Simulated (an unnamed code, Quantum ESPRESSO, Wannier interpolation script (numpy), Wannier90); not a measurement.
# 2H MnSe2 monolayer: Hall conductivities by two programs, part 2 of 3

The same cell of 2H MnSe2 monolayer goes through two programs. Which numbers are robust?

unnamed code, and Quantum ESPRESSO with Wannier90; PBE, plane waves, spinors with spin–orbit coupling; Wannier interpolation.

So far. Step 5 (Topological invariants): The lowest 47 bands and the next ones touch, or come too close for this mesh to tell, so no index of the whole zone is read. Step 6 (The Wannier set): The run wrote the overlaps, projections and energies for the next step.

## Step 7: Interpolation on dense meshes

Level of this step: Wannier interpolation of PBE plane-wave DFT on spinors with spin-orbit coupling, norm-conserving fully relativistic potentials; rigid bands, intrinsic parts; majority spin along the axis (Wannier interpolation script (numpy)).

Now the model is summed over the zone. Several meshes show the convergence; the finer ones use the symmetry of the state to skip equivalent points.

A script picks the subspace from the projections, lowers the spread by a short descent, and takes spin and orbital operators from the orthonormalised projections. Pairs of states closer than 0.02 eV are damped in the spin and orbital sums (the key broadening serves the optics alone). Meshes are rounded to multiples of the Wannier mesh, and the results are averaged over the point group, which imposes its zeros and equalities. The tops of the windows are set anew from the energies on the Wannier mesh. The cell holds 16.4 Å along the normal, vacuum included. Logs give S/cm of that cell; tables and results give the sheet's conductance, and components with a current or field along the normal have no meaning. The axis is that of the majority spin, which the programs print as a positive magnetization.

The input, berry.in:

```
seed = w
model = projections
fermi_energy = 1.15405
temperature = 100
threads = 4
electrons = 19
moments = -0.000 -0.000 2.360  0.000 -0.000 -0.095  -0.000 0.000 -0.095
meshes = 55 55 1  120 120 1  180 180 1
reduce_mesh = true
outer_window = -13.89 11.99
frozen_window = -13.89 4.15
subspace_iterations = 15
spread_steps = 150
start = atomic
broadening = 0.05
plane = -0.5 -0.5 -0.0  1 0 0  0 1 0
plane_points = 61
node_window = 0.2
node_mesh = 14
tight_binding_limit = true
bands_file = bands.tsv
path = 0 0 0  0.5 0 0  0.33333333 0.33333333 0  0 0 0
check_window = 1.5
```

Run with:

```bash
> python berry.py berry.in
```

What it wrote:

```text
Wannier interpolation of Berry-phase quantities

 bands 76, functions 28, k-points 25 (5 5 1), neighbours 8
 states in the outer window: 44 to 47; frozen: 26 to 26
 subspace: Omega_I = 31.6637 A^2 after 15 iterations; least singular value of the projections 3.06e-01; spread descent 150 steps; share on the trial orbitals 0.9816
 total spread 38.7202 A^2
   n      centre (A)                     spread (A^2)
   1    0.0001    0.0061    8.1752     3.7812
   2    0.0002    0.0211    8.1751     4.2243
   3    0.0002    0.0027    8.1754     0.6703
   4   -0.0001    0.0076    8.1751     1.0026
   5   -0.0001   -0.0051    8.1750     0.6568
   6    0.0000   -0.0095    8.1750     0.8033
[...]
sums are averaged over 12 operations of the point group (6 with time reversal)
 Fermi level of the model for 19 electrons at 100 K: 1.1435 eV (-11 meV from the typed one)

 bands on the path within 1.5 eV of the Fermi level: miss against the run's own, r.m.s. 15.7 meV, largest 63 meV (522 levels)
 model ready after 4 s

 anomalous Hall conductivity at the Fermi level (S/cm)
   mesh            T = 0: yz          zx          xy    |  T: yz          zx          xy       seconds   points summed
   55   55    1          0.0         0.0       -39.1  |         0.0         0.0       -33.9       1.0      3025
  120  120    1          0.0         0.0       -32.9  |         0.0         0.0       -42.0       0.9      2725
  180  180    1          0.0         0.0       -32.9  |         0.0         0.0       -34.2       1.8      5875
 mesh 55 55 1: spin Hall z:xy x:yz y:zx       0.4       2.0       0.9; orbital     332.6    -128.8      31.4; Nernst   0.000   0.000   0.034
 mesh 120 120 1: spin Hall z:xy x:yz y:zx       0.5       1.9       0.8; orbital     331.5    -128.6      31.5; Nernst   0.000   0.000   0.100
 mesh 180 180 1: spin Hall z:xy x:yz y:zx       0.4       1.8       0.9; orbital     331.5    -128.3      31.5; Nernst   0.000   0.000   0.040
 without the off-diagonal position elements, mesh 120 120 1, at T:         0.0         0.0       -41.2
 largest part removed by the averaging on the shifted mesh 55 55 1 (noise of model and mesh): ahc 0, shc 37, ohc 16

 at the Fermi level, T = 100 K: states below 19.000, density of states 2.713 /eV a cell
 anomalous Nernst conductivity yz zx xy (A/(m K)):     0.000     0.000     0.040
 plasma energies xx yy zz (eV):    2.267    2.267    0.000
 spin moment of the model (muB):    0.000    0.000    2.261
 orbital moment about the atoms (muB):   0.0000   0.0000   0.0843
 spin Hall conductivity ((hbar/e) S/cm); rows current, columns field
   x         0.0        0.0        0.0
             0.0        0.0        1.8
             0.0       -0.9        0.0
   y         0.0        0.0       -1.8
             0.0        0.0        0.0
             0.9        0.0        0.0
   z         0.0        0.4        0.0
            -0.4        0.0        0.0
             0.0        0.0        0.0
 orbital (atom-centred) Hall conductivity ((hbar/e) S/cm); rows current, columns field
   x         0.0        0.0        0.0
             0.0        0.0     -128.3
             0.0      -31.5        0.0
   y         0.0        0.0      128.3
             0.0        0.0        0.0
            31.5        0.0        0.0
   z         0.0      331.5        0.0
          -331.5        0.0        0.0
             0.0        0.0        0.0
[...]
curvature map on 61 x 61 points: largest |Omega| x y z (A^2)       26.8       31.3     6117.3

 touching points of neighbouring bands within 0.2 eV: 0 found (0 s; the search isn't exhaustive)
    k (fractional)              lower band  E-EF (eV)  Chern number

 done after 10 s
```

Elapsed: 9.9 s, on 4 threads of Arm Neoverse V2, shared host; peak memory 0.14 GiB.

The model follows the run's bands within 1.5 eV of the Fermi energy to 16 meV r.m.s. and 63 meV at worst, inside the 50 and 400 meV that were set as limits.

On the meshes from coarse to fine the Hall conductance at 100 K reads -0.143, -0.177 and -0.144 e²/h. The last step changes it by about 23 %, so the sum is not converged.

On the meshes from coarse to fine the spin Hall component z:xy at 100 K reads 0.002, 0.002 and 0.002 (hbar/e) e²/h. The value is small.

T = 100 K, mesh [180, 180, 1]. The anomalous Hall conductivity, xy by shift of the Fermi energy, zero at the neutral filling:

```
shift of the Fermi energy (eV)  anomalous Hall conductivity, xy (e²/h)
                         -1.50                                  -0.203
                         -1.25                                   0.533
                         -1.00                                   0.019
                         -0.75                                  -0.038
                         -0.50                                   0.022
                         -0.25                                  -0.029
                          0.00                                  -0.144
                          0.25                                    0.04
                          0.50                                  -0.281
                          0.75                                  -0.445
                          1.00                                  -0.696
                          1.25                                  -0.249
                          1.50                                   0.528
```

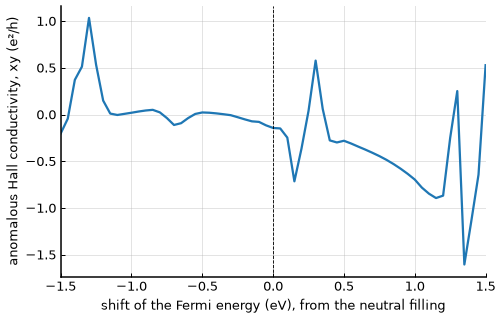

Anomalous Hall conductivity, xy, plotted against shift of the Fermi energy.

T = 100 K, mesh [180, 180, 1]. Table of spin Hall conductivity, z:xy by shift of the Fermi energy, zero at the neutral filling:

```
shift of the Fermi energy (eV)  spin Hall conductivity, z:xy ((hbar/e) e²/h)
                          -1.4                                         0.265
                          -1.2                                         0.176
                          -1.0                                         0.005
                          -0.8                                        -0.003
                          -0.6                                        0.0190
                          -0.4                                         0.003
                          -0.2                                         0.007
                           0.0                                       0.00200
                           0.2                                         -0.21
                           0.4                                         0.021
                           0.6                                         0.181
                           0.8                                         0.249
                           1.0                                          0.35
                           1.2                                         0.422
                           1.4                                         0.300
```

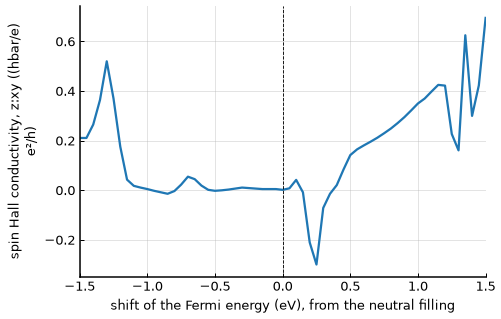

Spin Hall conductivity, z:xy, plotted against shift of the Fermi energy.

## Step 8: Self-consistent run, Quantum ESPRESSO

The second program starts from the same cell and the same pattern of moments (typed as fractions of the valence charge, somewhat larger).

Starting order: parallel moments, majority spin along (0.00, 0.00, 1.00).

The input, scf.in:

```
&control
  calculation = 'scf', prefix = 'w', outdir = './tmp', pseudo_dir = './pseudo'
/
&system
  ibrav = 0, nat = 3, ntyp = 2
  ecutwfc = 82
  occupations = 'smearing', smearing = 'fd', degauss = 0.003675
  nbnd = 59
  noncolin = .true., lspinorb = .true.
  starting_magnetization(1) = 0.400, angle1(1) = 0.0000, angle2(1) = 0.0000
/
&electrons
  conv_thr = 1e-09, mixing_beta = 0.4, mixing_mode = 'plain', electron_maxstep = 100
/
CELL_PARAMETERS angstrom
 3.35277894 -0.00000000 0.00000000
 -1.67638947 2.90359173 0.00000000
 0.00000000 0.00000000 16.35000000
ATOMIC_SPECIES
 Mn 1.0 Mn.upf
 Se 1.0 Se.upf
ATOMIC_POSITIONS crystal
 Mn -0.00000000 -0.00000000 0.50000000
 Se 0.33333333 0.66666667 0.59283365
 Se 0.33333333 0.66666667 0.40716635
K_POINTS automatic
 7 7 1 0 0 0
```

Run with:

```bash
> OMP_NUM_THREADS=1 mpirun -n 4 pw.x -nk 4 -in scf.in > scf.out
```

What it wrote:

```text
[excerpt: banner, timings and solver notes left out]
Program PWSCF v.7.5 starts
     bravais-lattice index     =            0
     lattice parameter (alat)  =       6.3358  a.u.
     unit-cell volume          =    1074.1250 (a.u.)^3
     number of atoms/cell      =            3
     number of atomic types    =            2
     number of electrons       =        47.00
     number of Kohn-Sham states=           59
[...]
Called by *egterg:
     Called by h_psi:
     General routines
     Parallel routines
=------------------------------------------------------------------------------=
   JOB DONE.
=------------------------------------------------------------------------------=
=------------------------------------------------------------------------------=
   JOB DONE.
=------------------------------------------------------------------------------=
[key lines of the parts left out:]
total magnetization       =    -0.00    -0.00     2.22 Bohr mag/cell
!    total energy              =    -702.73802138 Ry
the Fermi energy is     1.1540 ev
convergence has been achieved in  16 iterations
```

Read from the output:

* Fermi energy: 1.154 eV
* magnetization: 0, 0, 2.22 μB
* absolute magnetization: 3.03 μB

The run ends ferromagnetic, in the typed pattern.

## Step 9: Non-self-consistent run

This interface needs every point of a uniform mesh, without symmetry, and many empty states for the outer window.

The input, nscf.in:

```
&control
  calculation = 'nscf', prefix = 'w', outdir = './tmp', pseudo_dir = './pseudo', verbosity = 'low'
/
&system
  ibrav = 0, nat = 3, ntyp = 2
  ecutwfc = 82
  occupations = 'smearing', smearing = 'fd', degauss = 0.003675
  nbnd = 122
  noncolin = .true., lspinorb = .true.
  starting_magnetization(1) = 0.400, angle1(1) = 0.0000, angle2(1) = 0.0000
  nosym = .true., noinv = .true.
/
&electrons
  conv_thr = 1e-09, mixing_beta = 0.4, mixing_mode = 'plain', electron_maxstep = 100, diago_full_acc = .true.
/
CELL_PARAMETERS angstrom
 3.35277894 -0.00000000 0.00000000
 -1.67638947 2.90359173 0.00000000
 0.00000000 0.00000000 16.35000000
ATOMIC_SPECIES
 Mn 1.0 Mn.upf
 Se 1.0 Se.upf
ATOMIC_POSITIONS crystal
 Mn -0.00000000 -0.00000000 0.50000000
 Se 0.33333333 0.66666667 0.59283365
 Se 0.33333333 0.66666667 0.40716635
K_POINTS crystal
25
 0.0000000000 0.0000000000 0.0000000000 0.04000000
 0.0000000000 0.2000000000 0.0000000000 0.04000000
 0.0000000000 0.4000000000 0.0000000000 0.04000000
 ... (the rest of the uniform mesh)
```

Run with:

```bash
> OMP_NUM_THREADS=1 mpirun -n 4 pw.x -nk 4 -in nscf.in > nscf.out
```

What it wrote:

```text
[excerpt: banner, timings and solver notes left out]
[banner, memory and clock lines left out]
     bravais-lattice index     =            0
     lattice parameter (alat)  =       6.3358  a.u.
     unit-cell volume          =    1074.1250 (a.u.)^3
     number of atoms/cell      =            3
     number of atomic types    =            2
     number of electrons       =        47.00
     number of Kohn-Sham states=          122
     kinetic-energy cutoff     =      82.0000  Ry
     charge density cutoff     =     328.0000  Ry
[...]
16.1178  16.1266  16.1357  16.1510  16.3443  16.3739  16.3871  16.4098
    17.7794  17.8472  18.4623  18.5282  18.5489  18.5829  19.2375  19.2654
    19.3854  19.4860  19.6407  19.6620  19.8979  20.0319  20.3064  20.5054
    21.7328  21.7695  21.7798  21.8081  22.1360  22.1521  22.7426  22.7568
    23.3655  23.5056
     the Fermi energy is     1.1334 ev
     (compare with:     1.1540 eV, computed in scf)
     XML data file, pseudopotentials, collected wavefunctions
```

## Step 10: The interface to Wannier90

Overlaps between neighbouring points give spreads and the position operator; the spin matrices serve the spin current.

The input, pw2wan.in:

```
&inputpp
  outdir = './tmp', prefix = 'w', seedname = 'w'
  write_mmn = .true., write_amn = .true., write_spn = .true., spn_formatted = .true.
/
```

Run with:

```bash
> OMP_NUM_THREADS=1 mpirun -n 4 pw2wannier90.x -in pw2wan.in > pw2wannier90.out
```

What it wrote:

```text
[excerpt: banner, timings and solver notes left out]
[banner, memory and clock lines left out]
     Reading nscf_save data
     ./tmp/w.save/
     IMPORTANT: XC functional enforced from input :
     Exchange-correlation= PBE
                           (   1   4   3   4   0   0   0)
     Any further DFT definition will be discarded
     Please, verify this is what you really want
     Reading collected, re-writing distributed wavefunctions
      Spin CASE ( non-collinear )
  Wannier mode is: standalone
  -----------------
  *** Reading nnkp
  -----------------
[...]
0.000000    0.000000    2.438276  2  1  1    1.000000
[... cut ...]
  *** Compute  A projections
  Number of local k points =       25
  AMN calculated
  ---------------
  *** Compute  M
  ---------------
  Number of local k points =       25
  MMN calculated
  ------------------
  *** Compute  Spin
  ------------------
  Number of local k points =       25
  SPIN calculated
  *** Orbital terms are not computed
  *** SHC terms are not computed
  ----------------
  *** Write bands
  ----------------
  *** Plot info is not printed
  *** Parity info is not printed
  ------------
  *** Stop pp
  ------------
     Internal routines:
     Internal routines:
```

## Step 11: Wannier90

The subspace is chosen for smoothness across the zone with the frozen states kept; with no localisation steps the functions are the projections of the trial orbitals on that subspace.

The input, w.win:

```
num_wann = 28
num_bands = 94
exclude_bands = 1-28
dis_win_max = 21.83
dis_froz_max = 4.15
dis_num_iter = 40
dis_conv_tol = 1e-7
dis_mix_ratio = 0.8
num_iter = 0
conv_tol = 1e-6
conv_window = 4
num_print_cycles = 50
guiding_centres = true
spinors = true
spn_formatted = true
write_u_matrices = true
begin projections
f=-0.000000,-0.000000,0.500000:s;d
f=0.333333,0.666667,0.592834:s;p
f=0.333333,0.666667,0.407166:s;p
end projections
begin unit_cell_cart
ang
 3.35277894 -0.00000000 0.00000000
 -1.67638947 2.90359173 0.00000000
 0.00000000 0.00000000 16.35000000
end unit_cell_cart
begin atoms_frac
Mn -0.00000000 -0.00000000 0.50000000
Se 0.33333333 0.66666667 0.59283365
Se 0.33333333 0.66666667 0.40716635
end atoms_frac
mp_grid = 5 5 1
begin kpoints
 0.0000000000 0.0000000000 0.0000000000
 0.0000000000 0.2000000000 0.0000000000
 0.0000000000 0.4000000000 0.0000000000
 ... (the rest of the uniform mesh)
end kpoints
```

Run with:

```bash
> OMP_NUM_THREADS=1 mpirun -n 4 wannier90.x w > wannier90.out
```

What it wrote:

```text
[excerpt: banners, tables of k-points and intermediate centres left out]
                                    SYSTEM
                                    ------
                              Lattice Vectors (Ang)
                    a_1     3.352779  -0.000000   0.000000
                    a_2    -1.676389   2.903592   0.000000
                    a_3     0.000000   0.000000  16.350000
                   Unit Cell Volume:     159.16890  (Ang^3)
                        Reciprocal-Space Vectors (Ang^-1)
                    b_1     1.874023   1.081968  -0.000000
[...]
 All done: wannier90 exiting
```

Wannier90's subspace iteration was stopped at its cap, which is common practice; the check of the interpolation is the first test of the model.

This step gave:

| Item | Value |
| --- | --- |
| gauge-invariant spread | 28.66 Å² |
| diagonal spread | 0.03637 Å² |
| off-diagonal spread | 10.34 Å² |
| total spread | 39.03 Å² |

Interpolated by postw90 (geninterp) along a path through the zone, the model misses the run's bands near the Fermi energy by 18 meV r.m.s. (62 meV at most).

[end of part 2 of 3]

[Logs and program files are shortened in this print: banners, set-up blocks, solver, clock and traceback lines can be left out without a mark of their own.]

[Logs are printed without paths, hosts, clocks, repeated set-up lines and the standing remarks that a program may print on its own settings, such as how far it seeks lower states.]

[Hosts, paths, dates, database ids (printed as entryN), source tags and the programs' standing remarks are cut or masked in the printed files.]

[Where a cell is said to come from a database of computed structures, the database is the Materials Project.]

[Lattice constants of own cells that a recipe calls measured were typed without a cited source.]
